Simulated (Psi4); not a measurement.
# Single-point calculation of CH3AlCl (part 1 of 2)

CH3AlCl, multiplicity 2, SMILES [CH3][Al][Cl], computed with OMP2/6-31G**, UHF, DKH3 (Psi4 1.11).

The geometry comes from this level: PBE0-D4/def2-TZVP.

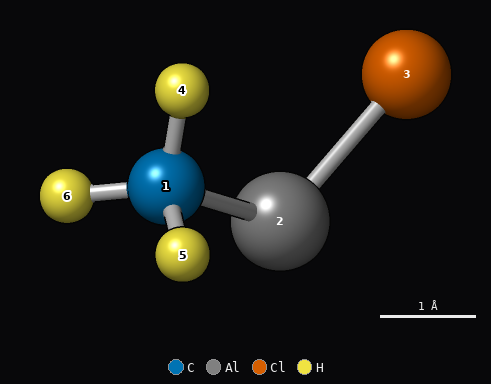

Figure 1. The structure (ball-and-stick view, seen at a tilt; atoms are numbered from 1 in the order of the input). Sticks mark near contacts. Bond lengths as drawn: Al–C 1.96 Å, Al–Cl 2.12 Å and C–H 1.09 Å.

## Input (input.inp)
```
memory 1600 MB

molecule {
  0 2
  C     -0.83412511     0.84848703    -0.54272934
  Al     0.23262529    -2.55661047     0.48093530
  Cl     3.83349842    -2.92208351     2.20871189
  H      0.63362517     2.22477457    -0.07823466
  H     -2.58552328     1.37534267     0.41970817
  H     -1.20035403     0.90895827    -2.57588568
  units bohr
  symmetry c1
}

set {
  basis 6-31G**
  reference uhf
  freeze_core false
  mp2_type df
  scf_type dfdirj+snlink
  df_basis_mp2 def2-svp-ri
  relativistic dkh
  dkh_order 3
}

e_tot, wfn = energy('omp2', return_wfn=True)
print_variables()
```

Hardware: 1 thread of Intel Xeon (Granite Rapids), 16 GiB of memory available, shared host.

Run as:
```bash
psi4 input.inp input.out -n 1
```

## Log
```
Psi4 1.11 release

Relativistic analytic gradients are not implemented yet, re-routing to finite differences.

   => Loading Basis Set <=

    Name: 6-31G**
    Role: ORBITAL
    Keyword: BASIS

         ---------------------------------------------------------
                                   SCF
                              UHF Reference
                        1 Threads,   1525 MiB Core
         ---------------------------------------------------------

  ==> Geometry <==

    Molecular point group: c1
    Full point group: C1

    Geometry (in Bohr), charge = 0, multiplicity = 2:

       Center              X                  Y                   Z               Mass
    ------------   -----------------  -----------------  -----------------  -----------------
         C           -2.485896235623     2.880825999822    -1.600852704908    12.000000000000
         AL          -1.419145835623    -0.524271500178    -0.577188064908    26.981538530000
         CL           2.181727294377    -0.889744540178     1.150588525092    34.968852682000
         H           -1.018145955623     4.257113539822    -1.136358024908     1.007825032230
         H           -4.237294405623     3.407681639822    -0.638415194908     1.007825032230
         H           -2.852125155623     2.941297239822    -3.634009044908     1.007825032230

  Running in c1 symmetry.

  Rotational constants: A =      0.78523  B =      0.11452  C =      0.10184 [cm^-1]
  Rotational constants: A =  23540.57717  B =   3433.35290  C =   3053.09711 [MHz]
  Nuclear repulsion =  116.150337148412603

  Charge       = 0
  Multiplicity = 2
  Electrons    = 39
  Nalpha       = 20
  Nbeta        = 19

  ==> Algorithm <==

  SCF Algorithm Type is DFDIRJ+SNLINK.
  DIIS enabled.
  MOM disabled.
  Fractional occupation disabled.
  Guess Type is SAD.
  Energy threshold   = 1.00e-08
  Density threshold  = 1.00e-08
  Integral threshold = 1.00e-12

  ==> Primary Basis <==

  Basis Set: 6-31G**
    Blend: 6-31G**
    Number of shells: 31
    Number of basis functions: 68
    Number of Cartesian functions: 68
    Spherical Harmonics?: false
    Max angular momentum: 2

   => Loading Basis Set <=

    Name: (6-31G** AUX)
    Role: JKFIT
    Keyword: DF_BASIS_SCF

   => Loading Basis Set <=

    Name: (6-31G** AUX)
    Role: DECON
    Keyword: BASIS_RELATIVISTIC

  ==> Integral Setup <==

  ==> CompositeJK: Mix-and-Match J+K Algorithm Combos <==

    J tasked:                  Yes
    J algorithm:           DF-DirJ
    K tasked:                  Yes
    K algorithm:           sn-LinK
    wK tasked:                  No
    Integrals threads:           1
    Memory [MiB]:             1144
    Incremental Fock:           No
    Screening Type:           CSAM

  ==> DF-DirJ: Integral-Direct Density-Fitted J <==

    J Screening Cutoff:      1E-12

  ==> snLinK: GauXC Semi-Numerical Linear Exchange K <==

    K Execution Space: Host (CPU)
    K Grid Radial Points: 70
    K Grid Spherical/Angular Points: 302

    K Screening?:     Yes
    K Ints Cutoff:           1E-11
    K Basis Cutoff:           1E-10

    Computing 3-order Douglas-Kroll-Hess integrals.
    Adding Douglas-Kroll-Hess corrections to the potential integrals.
  Minimum eigenvalue in the overlap matrix is 1.0184305788E-02.
  Reciprocal condition number of the overlap matrix is 1.6316945044E-03.
    Using symmetric orthogonalization.

  ==> Pre-Iterations <==

  SCF Guess: Superposition of Atomic Densities via on-the-fly atomic UHF (no occupation information).

   -------------------------
    Irrep   Nso     Nmo
   -------------------------
     A         68      68
   -------------------------
    Total      68      68
   -------------------------

  ==> Iterations <==

                        Total Energy        Delta E     RMS |[F,P]|

   @UHF iter SAD:  -741.89411199841402   -7.41894e+02   0.00000e+00
   @UHF iter   1:  -742.59090359955144   -6.96792e-01   5.24130e-03 DIIS/ADIIS
   @UHF iter   2:  -742.65889676109316   -6.79932e-02   2.34700e-03 DIIS/ADIIS
   @UHF iter   3:  -742.67235100388871   -1.34542e-02   3.82979e-04 DIIS/ADIIS
   @UHF iter   4:  -742.67340680843404   -1.05580e-03   1.11242e-04 DIIS/ADIIS
   @UHF iter   5:  -742.67348057340701   -7.37650e-05   4.04055e-05 DIIS
   @UHF iter   6:  -742.67349619730010   -1.56239e-05   1.92220e-05 DIIS
   @UHF iter   7:  -742.67350079252378   -4.59522e-06   9.36511e-06 DIIS
   @UHF iter   8:  -742.67350219377556   -1.40125e-06   3.25035e-06 DIIS
   @UHF iter   9:  -742.67350235478136   -1.61006e-07   1.10005e-06 DIIS
   @UHF iter  10:  -742.67350237007599   -1.52946e-08   3.75309e-07 DIIS
   @UHF iter  11:  -742.67350237155176   -1.47577e-09   1.36110e-07 DIIS
   @UHF iter  12:  -742.67350237174264   -1.90880e-10   4.36468e-08 DIIS
   @UHF iter  13:  -742.67350237176265   -2.00089e-11   1.36952e-08 DIIS
   @UHF iter  14:  -742.67350237176606   -3.41061e-12   5.08610e-09 DIIS
  Energy and wave function converged.

  ==> Post-Iterations <==

   @Spin Contamination Metric:   5.546779214E-03
   @S^2 Expected:                7.500000000E-01
   @S^2 Observed:                7.555467792E-01
   @S   Expected:                5.000000000E-01
   @S   Observed:                5.000000000E-01

    Orbital Energies [Eh]
    ---------------------

    Alpha Occupied:

       1A   -105.174848     2A    -58.638036     3A    -11.218744
       4A    -10.600383     5A     -8.013313     6A     -8.010438
       7A     -8.010350     8A     -4.945884     9A     -3.242679
      10A     -3.239864    11A     -3.237475    12A     -1.071663
      13A     -0.938747    14A     -0.563323    15A     -0.557471
      16A     -0.554840    17A     -0.469755    18A     -0.454441
      19A     -0.448598    20A     -0.308383

    Alpha Virtual:

      21A      0.038442    22A      0.116316    23A      0.137608
      24A      0.212531    25A      0.259933    26A      0.282114
      27A      0.337712    28A      0.343321    29A      0.385383
      30A      0.429441    31A      0.554664    32A      0.594782
      33A      0.603424    34A      0.615012    35A      0.679533
      36A      0.700390    37A      0.714170    38A      0.740527
      39A      0.827563    40A      0.875783    41A      0.906807
      42A      1.012455    43A      1.131874    44A      1.137501
      45A      1.175519    46A      1.177072    47A      1.228611
      48A      1.252074    49A      1.269093    50A      1.422548
      51A      1.550970    52A      1.754682    53A      1.760506
      54A      2.274455    55A      2.339250    56A      2.396033
      57A      2.397054    58A      2.439946    59A      2.640783
      60A      2.656838    61A      2.970187    62A      3.136550
      63A      3.146065    64A      3.535068    65A      3.792101
      66A      3.792630    67A      4.686043    68A      4.791134

    Beta Occupied:

       1A   -105.174024     2A    -58.633751     3A    -11.213569
       4A    -10.599442     5A     -8.010920     6A     -8.010161
       7A     -8.009075     8A     -4.937607     9A     -3.236657
      10A     -3.235162    11A     -3.228739    12A     -1.064585
      13A     -0.925243    14A     -0.556995    15A     -0.552076
      16A     -0.533595    17A     -0.454026    18A     -0.453286
      19A     -0.422802

    Beta Virtual:

      20A      0.031551    21A      0.069859    22A      0.137526
      23A      0.153023    24A      0.260699    25A      0.265662
      26A      0.286844    27A      0.352941    28A      0.360517
      29A      0.404111    30A      0.452588    31A      0.562697
      32A      0.612129    33A      0.637136    34A      0.650113
      35A      0.694053    36A      0.703645    37A      0.722883
      38A      0.745321    39A      0.836786    40A      0.883359
      41A      0.918855    42A      1.034203    43A      1.135108
      44A      1.143384    45A      1.177612    46A      1.179133
      47A      1.231839    48A      1.256962    49A      1.279152
      50A      1.424864    51A      1.556813    52A      1.762620
      53A      1.768319    54A      2.285780    55A      2.339125
      56A      2.398910    57A      2.399228    58A      2.453239
      59A      2.644757    60A      2.661364    61A      2.972439
      62A      3.139444    63A      3.148505    64A      3.536540
      65A      3.794165    66A      3.795238    67A      4.687814
      68A      4.798299

    Final Occupation by Irrep:
              A
    DOCC [    19 ]
    SOCC [     1 ]
    NA   [    20 ]
    NB   [    19 ]

  @UHF Final Energy:  -742.67350237176606

   => Energetics <=

    Nuclear Repulsion Energy =            116.1503371484126035
    One-Electron Energy =               -1258.6967297632554619
    Two-Electron Energy =                 399.8728902430768244
    Total Energy =                       -742.6735023717660624

  UHF NO Occupations:
  HONO-2 :   18  A 1.9997666
  HONO-1 :   19  A 1.9977070
  HONO-0 :   20  A 1.0000000
  LUNO+0 :   21  A 0.0022930
  LUNO+1 :   22  A 0.0002334
  LUNO+2 :   23  A 0.0001438
  LUNO+3 :   24  A 0.0000355

Computation Completed

Properties will be evaluated at   0.000000,   0.000000,   0.000000 [a0]

Properties computed using the SCF density matrix

 Multipole Moments:

 ------------------------------------------------------------------------------------
     Multipole            Electronic (a.u.)      Nuclear  (a.u.)        Total (a.u.)
 ------------------------------------------------------------------------------------

 L = 1.  Multiply by 2.5417464519 to convert [e a0] to [Debye]
 Dipole X            :          3.5054474           -4.3824748           -0.8770273
 Dipole Y            :         -5.7722091            5.9498617            0.1776526
 Dipole Z            :          2.5227672           -2.9573384           -0.4345713
 Magnitude           :                                                    0.9947812

 ------------------------------------------------------------------------------------

	total time  =         58 seconds =       0.97 minutes
  Constructing Basis Sets for DFOCC...

   => Loading Basis Set <=

    Name: (6-31G** AUX)
    Role: JKFIT
    Keyword: DF_BASIS_SCF

   => Loading Basis Set <=

    Name: (6-31G** AUX)
    Role: RIFIT
    Keyword: DF_BASIS_CC

  Module DFOCC Options:
  ----------------------------------------------------------------------------
  ACTIVE                        => (empty)
  BASIS_RELATIVISTIC            => (empty)
  BENCH                         => (empty)
  CC_DIIS_MAX_VECS              => (empty)
  CC_DIIS_MIN_VECS              => (empty)
  CC_LAMBDA                     => (empty)
  CC_MAXITER                    => (empty)
  CC_TYPE                       => (empty)
  CHOLESKY                      => FALSE           !
  CHOLESKY_TOLERANCE            => (empty)
  CI_TYPE                       => (empty)
  COMPUT_S2                     => (empty)
  CUBEPROP_BASIS_FUNCTIONS      => (empty)
  CUBEPROP_FILEPATH             => (empty)
  CUBEPROP_ISOCONTOUR_THRESHOLD => (empty)
  CUBEPROP_ORBITALS             => (empty)
  CUBEPROP_TASKS                => (empty)
  CUBIC_BASIS_TOLERANCE         => (empty)
  CUBIC_BLOCK_MAX_POINTS        => (empty)
  CUBIC_GRID_OVERAGE            => (empty)
  CUBIC_GRID_SPACING            => (empty)
  CUTOFF                        => (empty)
  DDX                           => (empty)
  DEBUG                         => (empty)
  DERTYPE                       => (empty)
  DF_BASIS_CC                   => (empty)
  DIE_IF_NOT_CONVERGED          => (empty)
  DKH_ORDER                     => 3               !
  DOCC                          => (empty)
  DO_DIIS                       => (empty)
  DO_LEVEL_SHIFT                => (empty)
  DO_SCS                        => FALSE           !
  DO_SOS                        => FALSE           !
  E3_SCALE                      => (empty)
  EKT_IP                        => (empty)
  EXTERNAL_POTENTIAL_SYMMETRY   => (empty)
  E_CONVERGENCE                 => 1e-06           !
  FREEZE_CORE                   => FALSE           !
  FREEZE_CORE_POLICY            => (empty)
  FROZEN_DOCC                   => (empty)
  FROZEN_UOCC                   => (empty)
  HESS_TYPE                     => (empty)
  INTEGRAL_CUTOFF               => (empty)
```

Timing: the Psi4 run behind this (6 atoms in its input) needed 67 s on one thread of Intel Xeon 6975P-C (Granite Rapids). The machine was shared, so the time is rough.
